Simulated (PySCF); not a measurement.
**Geometry relaxation of SF₂ (charge +1)**

The run: geometry relaxation of SF₂ (sulfur difluoride), charge +1, multiplicity 2. Method and program: HF/3-21G, UHF (PySCF 2.14.0).

The atoms were displaced at random from an optimised geometry. The geometry is that of the parent species in another charge or spin state. Figures and captions count atoms from 1; the log counts them from 0 in places.

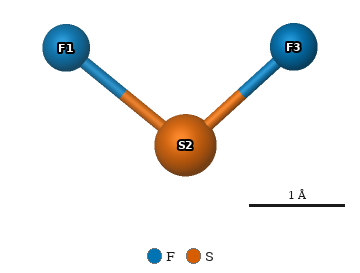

The starting structure (ball-and-stick view, seen on its broad side; atoms are numbered from 1 in the order of the input). Bond lengths as drawn: F–S 1.56 to 1.62 Å.

## Input file (calc.py)
```python
import numpy
from pyscf import gto, symm
from pyscf.hessian import thermo
from pyscf.geomopt.geometric_solver import kernel as optimise

molecule = gto.Mole()
molecule.atom = [
    ('F', (0.459761, 1.113624, 0.342260)),
    ('S', (-0.605239, 0.086008, -0.321700)),
    ('F', (0.154898, -1.240544, -0.036387)),
]
molecule.charge = 1
molecule.max_memory = 1860
molecule.verbose = 3
molecule.spin = 1
molecule.basis = '3-21g'
molecule.build()

mf = molecule.UHF()
mf.conv_tol = 1e-10
mf = mf.newton()
converged, mol_eq = optimise(mf, maxsteps=80)
print('converged:', converged)
print(mol_eq.tostring())

mf.reset(mol_eq)
molecule = mol_eq
mf.kernel()
e_tot = mf.e_tot
print('E = %.10f Eh' % e_tot)
hess = mf.Hessian().kernel()
modes = thermo.harmonic_analysis(molecule, hess)
print('frequencies (1/cm)', numpy.round(modes['freq_wavenumber'], 1))
symm.geom.TOLERANCE = 1e-3  # for the symmetry number
th = thermo.thermo(mf, modes['freq_au'], 298.15, 101325)
thermo.dump_thermo(molecule, th)
```

Machine: 1 thread of Arm Neoverse N1, 112 GiB of memory available, shared host.

Run as:
```bash
OMP_NUM_THREADS=1 python calc.py
```

## The program's output
```
[file] SyntaxWarning: invalid escape sequence '\W'
  S = {(paw_set(r)[0], bool(re.search(r"spin_orbit\W+true|paw_fr", str((r.get("files") or {}).get("input") or "")) or re.search("(?i)spin.orbit\W+(value\W+)?(true|yes)|value\W+spin-orbit", json.dumps(r.get("inputs"), default=str)))) for r in records}

#|     Arguments passed to driver run_optimizer():      |#
customengine              <pyscf.geomopt.geometric_solver.PySCFEngine object>
maxiter                   80
----------------------------------------------------------
Custom engine selected.
Bonds will be generated from interatomic distances less than 1.20 times sum of covalent radii
9 internal coordinates being used (instead of 9 Cartesians)
Internal coordinate system (atoms numbered from 1):
Distance 1-2
Distance 2-3
Angle 1-2-3
Translation-X 1-3
Translation-Y 1-3
Translation-Z 1-3
Rotation-A 1-3
Rotation-B 1-3
Rotation-C 1-3
<class 'geometric.internal.Distance'> : 2
<class 'geometric.internal.Angle'> : 1
<class 'geometric.internal.TranslationX'> : 1
<class 'geometric.internal.TranslationY'> : 1
<class 'geometric.internal.TranslationZ'> : 1
<class 'geometric.internal.RotationA'> : 1
<class 'geometric.internal.RotationB'> : 1
<class 'geometric.internal.RotationC'> : 1
> ===== Optimization Info: ====
> Job type: Energy minimization
> Maximum number of optimization cycles: 80
> Initial / maximum trust radius (Angstrom): 0.100 / 0.300
> Convergence Criteria:
> Will converge when all 5 criteria are reached:
>  |Delta-E| < 1.00e-06
>  RMS-Grad  < 3.00e-04
>  Max-Grad  < 4.50e-04
>  RMS-Disp  < 1.20e-03
>  Max-Disp  < 1.80e-03
> === End Optimization Info ===

Geometry optimization cycle 1
Cartesian coordinates (Angstrom)
 Atom        New coordinates             dX        dY        dZ
   F   0.459761   1.113624   0.342260    0.000000  0.000000  0.000000
   S  -0.605239   0.086008  -0.321700    0.000000  0.000000  0.000000
   F   0.154898  -1.240544  -0.036387    0.000000  0.000000  0.000000

WARN: Mole.unit (angstrom) is changed to Bohr

WARN: HOMO -0.227255413284678 >= LUMO -0.227255413284678

converged SCF energy = -592.905513359293  <S^2> = 0.75832946  2S+1 = 2.0083122
--------------- SecondOrderUHF_Scanner gradients ---------------
         x                y                z
0 F     0.0127614182     0.0123375452     0.0079581401
1 S     0.0055050581    -0.0441814668    -0.0010988309
2 F    -0.0182664763     0.0318439217    -0.0068593092
----------------------------------------------
cycle 1: E = -592.905513359  dE = -592.906  norm(grad) = 0.0612916
Step    0 : Gradient = 3.539e-02/4.454e-02 (rms/max) Energy = -592.9055133593
Hessian Eigenvalues: 5.00000e-02 5.00000e-02 5.00000e-02 ... 2.50000e-01 4.71790e-01 6.09339e-01

Geometry optimization cycle 2
Cartesian coordinates (Angstrom)
 Atom        New coordinates             dX        dY        dZ
   F   0.452963   1.109155   0.338213   -0.006798 -0.004469 -0.004047
   S  -0.605220   0.105236  -0.319930    0.000019  0.019228  0.001770
   F   0.161678  -1.255303  -0.034110    0.006780 -0.014759  0.002277
converged SCF energy = -592.907314151961  <S^2> = 0.75777963  2S+1 = 2.0077646
--------------- SecondOrderUHF_Scanner gradients ---------------
         x                y                z
0 F     0.0023147273     0.0023838397     0.0014568510
1 S     0.0009888747    -0.0079858245    -0.0002019146
2 F    -0.0033036020     0.0056019847    -0.0012549364
----------------------------------------------
cycle 2: E = -592.907314152  dE = -0.00180079  norm(grad) = 0.0110375
Step    1 : Displace = 1.554e-02/1.931e-02 (rms/max) Trust = 1.000e-01 (=) Grad = 6.372e-03/8.049e-03 (rms/max) E (change) = -592.9073141520 (-1.801e-03) Quality = 1.165
Hessian Eigenvalues: 5.00000e-02 5.00000e-02 5.00000e-02 ... 2.49895e-01 4.29721e-01 5.49009e-01

Geometry optimization cycle 3
Cartesian coordinates (Angstrom)
 Atom        New coordinates             dX        dY        dZ
   F   0.451628   1.106988   0.337300   -0.001335 -0.002167 -0.000913
   S  -0.605846   0.109605  -0.319865   -0.000626  0.004369  0.000065
   F   0.163639  -1.257505  -0.033262    0.001961 -0.002202  0.000848
converged SCF energy = -592.90737869637  <S^2> = 0.75782697  2S+1 = 2.0078117
--------------- SecondOrderUHF_Scanner gradients ---------------
         x                y                z
0 F    -0.0002094324    -0.0002615254    -0.0001360097
1 S     0.0005502672    -0.0004316627     0.0002549338
2 F    -0.0003408348     0.0006931882    -0.0001189240
----------------------------------------------
cycle 3: E = -592.907378696  dE = -6.45444e-05  norm(grad) = 0.00113829
Step    2 : Displace = 3.474e-03/4.420e-03 (rms/max) Trust = 1.414e-01 (+) Grad = 6.572e-04/7.816e-04 (rms/max) E (change) = -592.9073786964 (-6.454e-05) Quality = 1.051
Hessian Eigenvalues: 5.00000e-02 5.00000e-02 5.00000e-02 ... 2.51297e-01 4.33911e-01 5.11232e-01

Geometry optimization cycle 4
Cartesian coordinates (Angstrom)
 Atom        New coordinates             dX        dY        dZ
   F   0.451649   1.107638   0.337371    0.000021  0.000650  0.000071
   S  -0.605849   0.109795  -0.319849   -0.000003  0.000190  0.000016
   F   0.163620  -1.258345  -0.033349   -0.000018 -0.000840 -0.000087
converged SCF energy = -592.907379522155  <S^2> = 0.75787028  2S+1 = 2.0078549
--------------- SecondOrderUHF_Scanner gradients ---------------
         x                y                z
0 F    -0.0000591720    -0.0000213771    -0.0000336202
1 S     0.0001050325    -0.0000129385     0.0000550189
2 F    -0.0000458604     0.0000343156    -0.0000213987
----------------------------------------------
cycle 4: E = -592.907379522  dE = -8.25785e-07  norm(grad) = 0.000151834
```

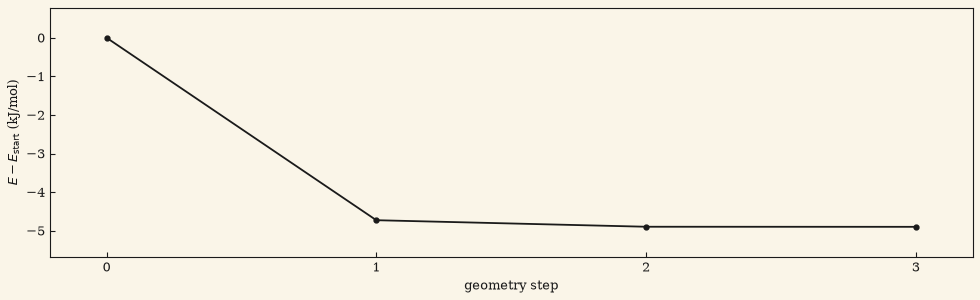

Progress of the relaxation, step by step (steps are counted from 0).

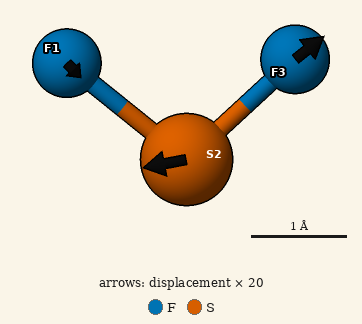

The starting structure with the displacements as black arrows, magnified 20 times (ball-and-stick view, seen on its broad side). The two geometries are laid on each other by the best rigid fit. Over 3 geometry steps the energy falls by 4.90 kJ/mol. The largest force component goes from 2.3 to 0.0054 eV/Å. The atom that moves furthest after the best rigid fit is S2 (0.024 Å). By element the largest moves are S 0.024 Å, F 0.020 Å. Distances before and after: S2–F3 1.555 → 1.596 Å, F1–S2 1.622 → 1.596 Å. (Atoms are counted from 1 in the order of the input.)

```
Step    3 : Displace = 6.265e-04/8.443e-04 (rms/max) Trust = 2.000e-01 (+) Grad = 8.766e-05/1.193e-04 (rms/max) E (change) = -592.9073795222 (-8.258e-07) Quality = 1.054
Hessian Eigenvalues: 5.00000e-02 5.00000e-02 5.00000e-02 ... 2.51297e-01 4.33911e-01 5.11232e-01
Converged! =D

converged: True
F           0.45164865        1.10763792        0.33737105
S          -0.60584913        0.10979523       -0.31984887
F           0.16362047       -1.25834515       -0.03334918

WARN: HOMO -0.229092857343979 >= LUMO -0.229092857343979

converged SCF energy = -592.90737952215  <S^2> = 0.7578702  2S+1 = 2.0078548
E = -592.9073795221 Eh
frequencies (1/cm) [ 370.9  965.2 1000.5]
temperature 298.1500 [K]
pressure 101325.00 [Pa]
Rotational constants [GHz] 26.63050 9.14400 6.80678
Symmetry number 2
Zero-point energy (ZPE) 0.00532 [Eh]   13975.908 [J/mol]
                           tot       elec      trans        rot        vib
Entropy [J/mol/K]       262.429      5.763    161.742     89.581      5.343
Cv [J/mol/K]             34.674      0.000     12.472     12.472      9.730
Cp [J/mol/K]             42.988      0.000     20.786     12.472      9.730
Internal energy [J/mol]                      3718.434   3718.434  15072.514
Internal energy [Eh]   -592.89881  -592.90738
Enthalpy [J/mol]                             6197.391   3718.434  15072.514
Enthalpy [Eh]          -592.89786
Gibbs free energy [J/mol]                  -42025.943 -22990.194  13479.414
Gibbs free energy [Eh] -592.92766
```

## Trajectory as extended XYZ (Å, eV, eV/Å), 4 frames, from step=0 to step=3
```
3
Properties=species:S:1:pos:R:3:forces:R:3 step=0 energy=-16133.78093
F     0.4598    1.1136    0.3423   -0.6562  -0.6344  -0.4092
S    -0.6052    0.0860   -0.3217   -0.2831   2.2719   0.0565
F     0.1549   -1.2405   -0.0364    0.9393  -1.6375   0.3527
3
Properties=species:S:1:pos:R:3:forces:R:3 step=1 energy=-16133.82993
F     0.4530    1.1092    0.3382   -0.1190  -0.1226  -0.0749
S    -0.6052    0.1052   -0.3199   -0.0508   0.4106   0.0104
F     0.1617   -1.2553   -0.0341    0.1699  -0.2881   0.0645
3
Properties=species:S:1:pos:R:3:forces:R:3 step=2 energy=-16133.83169
F     0.4516    1.1070    0.3373    0.0108   0.0134   0.0070
S    -0.6058    0.1096   -0.3199   -0.0283   0.0222  -0.0131
F     0.1636   -1.2575   -0.0333    0.0175  -0.0356   0.0061
3
Properties=species:S:1:pos:R:3:forces:R:3 step=3 energy=-16133.83171
F     0.4516    1.1076    0.3374    0.0030   0.0011   0.0017
S    -0.6058    0.1098   -0.3198   -0.0054   0.0007  -0.0028
F     0.1636   -1.2583   -0.0333    0.0024  -0.0018   0.0011
```

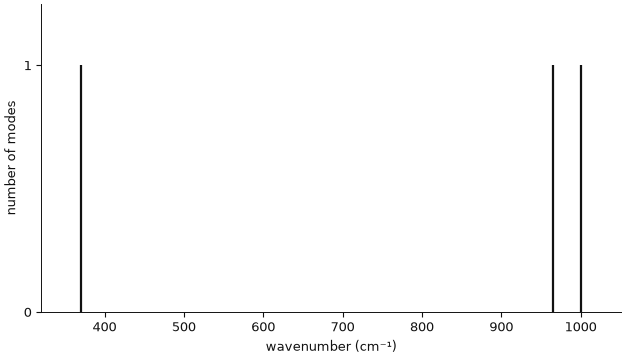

Harmonic vibrational wavenumbers from the force constants; neighbouring modes closer than 3 cm⁻¹ are counted in one stick. 3 modes from 371 to 1000 cm⁻¹, none imaginary.

## Key numbers

| quantity | value |
| --- | --- |
| outcome | converged |
| total energy | −592.907380 hartree |
| basis functions | 31 |
| ⟨S²⟩ | 0.758 |
| zero-point energy | 0.005323 hartree |
| wavenumbers, lowest and highest | 371 and 1000 cm⁻¹ |
| wall time | 3.6 s |
| peak memory | 0.14 GiB |

## Remarks

Further notes kept with the run: dipole of an ion depends on the origin.
